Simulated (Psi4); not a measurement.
Single-point calculation of C2H3O (charge +2)

System: C2H3O, charge +2, multiplicity 2.
Method: TPSS/6-31G*, UKS (Psi4 1.11).

The geometry is that of the parent species in another charge or spin state. The geometry comes from this level: PBE0-D4/def2-TZVP.

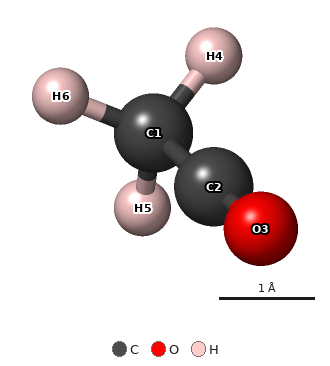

*The structure as given in the input (ball-and-stick view, seen at an oblique angle; atoms are numbered from 1 in the order of the input).*

Input file (calc.py):
```python
import psi4

psi4.set_memory(1600000000)
psi4.set_num_threads(1)
psi4.set_output_file('output.dat', False)

m = psi4.geometry("""
2 2
C     -0.60773592     0.58279154    -0.36396125
C      1.16728383    -1.11985170     0.69919867
O      2.55850020    -2.45286451     1.53200097
H     -0.13927282     0.84489655    -2.36820478
H     -2.50218636    -0.23810549    -0.15779213
H     -0.47639996     2.38332259     0.65856955
units bohr
symmetry c1
""")

options = {'basis': '6-31G*', 'reference': 'uks', 'puream': True, 'scf_type': 'pk', 'dft_radial_points': 50, 'dft_spherical_points': 194, 'maxiter': 150}
psi4.set_options(options)

energy_value, wavefunction = psi4.energy("tpss", return_wfn=True)
print(f'tpss energy: {energy_value:.10f} Eh')
```

Machine: 1 thread of AMD EPYC (Zen 5), 16 GiB of memory available, shared host.

Launch command:
```bash
python calc.py
```

The program's output:
```
Psi4 1.11 release

   => Loading Basis Set <=

    Name: 6-31G*
    Role: ORBITAL
    Keyword: BASIS

         ---------------------------------------------------------
                                   SCF
                              UKS Reference
                        1 Threads,   1525 MiB Core
         ---------------------------------------------------------

  ==> Geometry <==

    Molecular point group: c1
    Full point group: C1

    Geometry (in Bohr), charge = 2, multiplicity = 2:

       Center              X                  Y                   Z               Mass
    ------------   -----------------  -----------------  -----------------  -----------------
         C           -1.642068236444     1.574566667487    -0.983348304902    12.000000000000
         C            0.132951513556    -0.128076572513     0.079811615098    12.000000000000
         O            1.524167883556    -1.461089382513     0.912613915098    15.994914619570
         H           -1.173605136444     1.836671677487    -2.987591834902     1.007825032230
         H           -3.536518676444     0.753669637487    -0.777179184902     1.007825032230
         H           -1.510732276444     3.375097717487     0.039182495098     1.007825032230

  Running in c1 symmetry.

  Rotational constants: A =      5.13074  B =      0.30982  C =      0.30982 [cm^-1]
  Rotational constants: A = 153815.79897  B =   9288.11035  C =   9288.09774 [MHz]
  Nuclear repulsion =   64.708135197237624

  Charge       = 2
  Multiplicity = 2
  Electrons    = 21
  Nalpha       = 11
  Nbeta        = 10

  ==> Algorithm <==

  SCF Algorithm Type is PK.
  DIIS enabled.
  MOM disabled.
  Fractional occupation disabled.
  Guess Type is SAD.
  Energy threshold   = 1.00e-06
  Density threshold  = 1.00e-06
  Integral threshold = 1.00e-12

  ==> Primary Basis <==

  Basis Set: 6-31G*
    Blend: 6-31G*
    Number of shells: 24
    Number of basis functions: 48
    Number of Cartesian functions: 51
    Spherical Harmonics?: true
    Max angular momentum: 2

  ==> DFT Potential <==

   => LibXC <=

    Version 7.1.2

   => Composite Functional: TPSS <=

    TPSS Meta-GGA XC Functional

    Deriv               =              1
    GGA                 =           TRUE
    Meta                =           TRUE

    Exchange Hybrid     =          FALSE
    MP2 Hybrid          =          FALSE

   => Exchange Functionals <=

    1.0000   XC_MGGA_X_TPSS

   => Correlation Functionals <=

    1.0000   XC_MGGA_C_TPSS

   => LibXC Density Thresholds  <==

    XC_MGGA_C_TPSS:  1.00E-15
    XC_MGGA_X_TPSS:  1.00E-15

   => Molecular Quadrature <=

    Radial Scheme          =       TREUTLER
    Pruning Scheme         =           NONE
    Nuclear Scheme         =       TREUTLER

    Blocking Scheme        =         OCTREE
    BS radius alpha        =              1
    Pruning alpha          =              1
    Radial Points          =             50
    Spherical Points       =            194
    Total Points           =          56140
    Total Blocks           =            501
    Max Points             =            256
    Max Functions          =             48
    Weights Tolerance      =       1.00E-15

  ==> Integral Setup <==

  Using in-core PK algorithm.
   Calculation information:
      Number of atoms:                   6
      Number of AO shells:              24
      Number of primitives:             57
      Number of atomic orbitals:        51
      Number of basis functions:        48

      Integral cutoff                 1.00e-12
      Number of threads:                 1

  Performing in-core PK
  Using 1384152 doubles for integral storage.
  We computed 44697 shell quartets total.
  Whereas there are 45150 unique shell quartets.

  ==> DiskJK: Disk-Based J/K Matrices <==

    J tasked:                  Yes
    K tasked:                   No
    wK tasked:                  No
    Memory [MiB]:              959
    Schwarz Cutoff:          1E-12

  Cached 100.0% of DFT collocation blocks in 0.181 [GiB].

  Minimum eigenvalue in the overlap matrix is 4.0879393414E-03.
  Reciprocal condition number of the overlap matrix is 8.8691480422E-04.
    Using symmetric orthogonalization.

  ==> Pre-Iterations <==

  SCF Guess: Superposition of Atomic Densities via on-the-fly atomic UHF (no occupation information).

   -------------------------
    Irrep   Nso     Nmo
   -------------------------
     A         48      48
   -------------------------
    Total      48      48
   -------------------------

  ==> Iterations <==

                        Total Energy        Delta E     RMS |[F,P]|

   @UKS iter SAD:  -152.90098534219678   -1.52901e+02   0.00000e+00
   @UKS iter   1:  -152.05855296361085    8.42432e-01   7.99867e-03 DIIS/ADIIS
   @UKS iter   2:  -151.77461650266864    2.83936e-01   1.59595e-02 DIIS/ADIIS
   @UKS iter   3:  -152.11102639604792   -3.36410e-01   5.64398e-03 DIIS/ADIIS
   @UKS iter   4:  -152.10953929889678    1.48710e-03   5.65808e-03 DIIS/ADIIS
   @UKS iter   5:  -152.14304245039349   -3.35032e-02   5.54234e-04 DIIS/ADIIS
   @UKS iter   6:  -152.14345818594279   -4.15736e-04   3.14374e-04 DIIS/ADIIS
   @UKS iter   7:  -152.14359258395558   -1.34398e-04   1.13588e-04 DIIS/ADIIS
   @UKS iter   8:  -152.14361410845498   -2.15245e-05   4.80025e-05 DIIS
   @UKS iter   9:  -152.14363312805867   -1.90196e-05   7.50687e-05 DIIS
   @UKS iter  10:  -152.14363624045666   -3.11240e-06   7.50621e-05 DIIS
   @UKS iter  11:  -152.14362991821486    6.32224e-06   7.41681e-05 DIIS
   @UKS iter  12:  -152.14346382345801    1.66095e-04   1.80469e-04 DIIS/ADIIS
   @UKS iter  13:  -152.14346191411158    1.90935e-06   1.83928e-04 DIIS/ADIIS
   @UKS iter  14:  -152.14344623102636    1.56831e-05   2.08651e-04 DIIS/ADIIS
   @UKS iter  15:  -152.14342219130731    2.40397e-05   2.41545e-04 DIIS/ADIIS
   @UKS iter  16:  -152.14350237957723   -8.01883e-05   1.01276e-04 DIIS/ADIIS
   @UKS iter  17:  -152.14351627311981   -1.38935e-05   5.40953e-05 DIIS
   @UKS iter  18:  -152.14352046230553   -4.18919e-06   1.01629e-05 DIIS
   @UKS iter  19:  -152.14352059366246   -1.31357e-07   4.39416e-06 DIIS
   @UKS iter  20:  -152.14352060486084   -1.11984e-08   3.64734e-06 DIIS
   @UKS iter  21:  -152.14352062474333   -1.98825e-08   6.53769e-07 DIIS
  Energy and wave function converged.

  ==> Post-Iterations <==

   Electrons on quadrature grid:
      Nalpha   =   11.0000192786 ; deviation = 1.928e-05
      Nbeta    =   10.0000147445 ; deviation = 1.474e-05
      Ntotal   =   21.0000340231 ; deviation = 3.402e-05

   @Spin Contamination Metric:   1.021044269E-02
   @S^2 Expected:                7.500000000E-01
   @S^2 Observed:                7.602104427E-01
   @S   Expected:                5.000000000E-01
   @S   Observed:                5.000000000E-01

    Orbital Energies [Eh]
    ---------------------

    Alpha Occupied:

       1A    -19.654676     2A    -10.769195     3A    -10.667506
       4A     -1.725829     5A     -1.369757     6A     -1.108867
       7A     -1.078220     8A     -1.052782     9A     -1.044823
      10A     -1.016483    11A     -0.972439

    Alpha Virtual:

      12A     -0.657789    13A     -0.641208    14A     -0.468554
      15A     -0.398270    16A     -0.379706    17A     -0.352891
      18A     -0.227454    19A     -0.054419    20A     -0.044886
      21A     -0.009194    22A      0.054689    23A      0.064209
      24A      0.195084    25A      0.226916    26A      0.253240
      27A      0.288385    28A      0.332605    29A      0.412152
      30A      0.427632    31A      0.452236    32A      0.729173
      33A      0.743107    34A      0.819091    35A      0.819743
      36A      0.834878    37A      1.190248    38A      1.259386
      39A      1.269200    40A      1.314082    41A      1.325462
      42A      1.572018    43A      1.591787    44A      1.608356
      45A      2.160722    46A      2.175689    47A      2.366373
      48A      2.572464

    Beta Occupied:

       1A    -19.644587     2A    -10.770991     3A    -10.660757
       4A     -1.706757     5A     -1.350180     6A     -1.092337
       7A     -1.042509     8A     -1.037492     9A     -1.034890
      10A     -0.962617

    Beta Virtual:

      11A     -0.950231    12A     -0.638964    13A     -0.638627
      14A     -0.460212    15A     -0.382180    16A     -0.344192
      17A     -0.343758    18A     -0.219749    19A     -0.047507
      20A     -0.042806    21A     -0.002270    22A      0.074191
      23A      0.077898    24A      0.204791    25A      0.246861
      26A      0.298081    27A      0.306200    28A      0.344226
      29A      0.436082    30A      0.441475    31A      0.467858
      32A      0.749059    33A      0.750080    34A      0.825834
      35A      0.826339    36A      0.851597    37A      1.203063
      38A      1.283677    39A      1.285030    40A      1.334359
      41A      1.336389    42A      1.593954    43A      1.620041
      44A      1.637533    45A      2.176555    46A      2.181607
      47A      2.377287    48A      2.582654

    Final Occupation by Irrep:
              A
    DOCC [    10 ]
    SOCC [     1 ]
    NA   [    11 ]
    NB   [    10 ]

  @UKS Final Energy:  -152.14352062474333

   => Energetics <=

    Nuclear Repulsion Energy =             64.7081351972376240
    One-Electron Energy =                -320.3368813946843829
    Two-Electron Energy =                 123.3124262627888612
    DFT Exchange-Correlation Energy =     -19.8272006900854443
    Empirical Dispersion Energy =           0.0000000000000000
    VV10 Nonlocal Energy =                  0.0000000000000000
    Total Energy =                       -152.1435206247433314

  UHF NO Occupations:
  HONO-2 :    9  A 1.9990044
  HONO-1 :   10  A 1.9963031
  HONO-0 :   11  A 1.0000000
  LUNO+0 :   12  A 0.0036969
  LUNO+1 :   13  A 0.0009956
  LUNO+2 :   14  A 0.0001802
  LUNO+3 :   15  A 0.0001134

Computation Completed

Properties will be evaluated at   0.000000,   0.000000,   0.000000 [a0]

Properties computed using the SCF density matrix

 Multipole Moments:

 ------------------------------------------------------------------------------------
     Multipole            Electronic (a.u.)      Nuclear  (a.u.)        Total (a.u.)
 ------------------------------------------------------------------------------------

 L = 1.  Multiply by 2.5417464519 to convert [e a0] to [Debye]
 Dipole X            :          1.4293721           -3.0822134           -1.6528412
 Dipole Y            :         -1.5182638            2.9556645            1.4374007
 Dipole Z            :          0.7843353           -1.8458973           -1.0615621
 Magnitude           :                                                    2.4341156

 ------------------------------------------------------------------------------------

	total time  =          7 seconds =       0.12 minutes
```

Summary:

| quantity | value |
| --- | --- |
| outcome | converged |
| total energy | −152.143521 hartree |
| basis functions | 48 |
| ⟨S²⟩ | 0.760 |
| wall time | 7.8 s |
| peak memory | 0.39 GiB |
